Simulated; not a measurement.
# Zr (hcp type): the cost of one run

Method: DFT, PBE, PAW with the program's default frozen-core files, scalar-relativistic.

### Step 1. Starting point

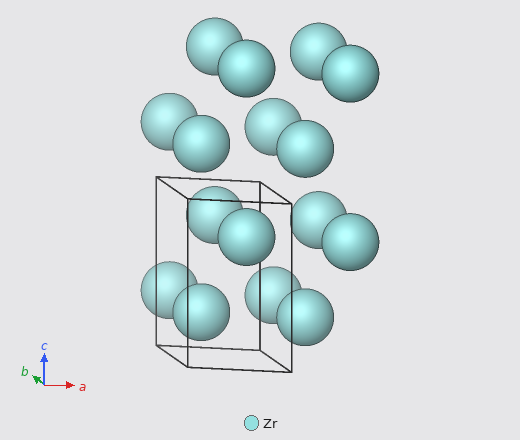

Start, viewed slightly off an axis; zirconium light teal. 2×2×2 cells are drawn.

As a file:

```cif
data_structure
_symmetry_space_group_name_H-M 'P 1'
_symmetry_Int_Tables_number 1
_cell_length_a 3.2192
_cell_length_b 3.2192
_cell_length_c 5.2151
_cell_angle_alpha 90.000
_cell_angle_beta 90.000
_cell_angle_gamma 120.000
_cell_volume 46.80
loop_
_atom_site_label
_atom_site_type_symbol
_atom_site_fract_x
_atom_site_fract_y
_atom_site_fract_z
_atom_site_occupancy
Zr1 Zr 0.33333 0.66667 0.25000 1
Zr2 Zr 0.66667 0.33333 0.75000 1
```

Atoms are numbered in the order of the input: Zr1, Zr2.

### Step 2. Cell relaxed at zero pressure, PAW

input.yaml reads:

```yaml
crystal:
  lattice:
    - [3.2191838095, 0.0, 0.0]
    - [-1.6095919048, 2.7878949585, 0.0]
    - [0.0, 0.0, 5.2150777714]
  atoms:
    - { symbol: Zr, position: [0.3333333333, 0.6666666667, 0.25] }
    - { symbol: Zr, position: [0.6666666667, 0.3333333333, 0.75] }
kpoints:
  mp_grid: { grid: [15, 15, 8] }
scf:
  occupations: { method: fermi_dirac, width: 0.08 }
hamiltonian:
  xc: pbe
  pseudopotentials: { kind: paw }
output:
  forces: true
  stress: true
  write_density: true
  write_potential: true
  elf: true
  volumetric_format: npy
relax:
  f_tol: 0.005
  max_steps: 40
  cell: {}
```

On the command line:

```
> dft run input.yaml --threads 1 --pin off --max-ram 3584MiB --backend cpu --events-out ev --progress --plain --runs-dir out
```

What time and memory should one allow on 1 thread of Arm Neoverse V1, shared host?

About 24 s, with a peak of 0.38 GiB.
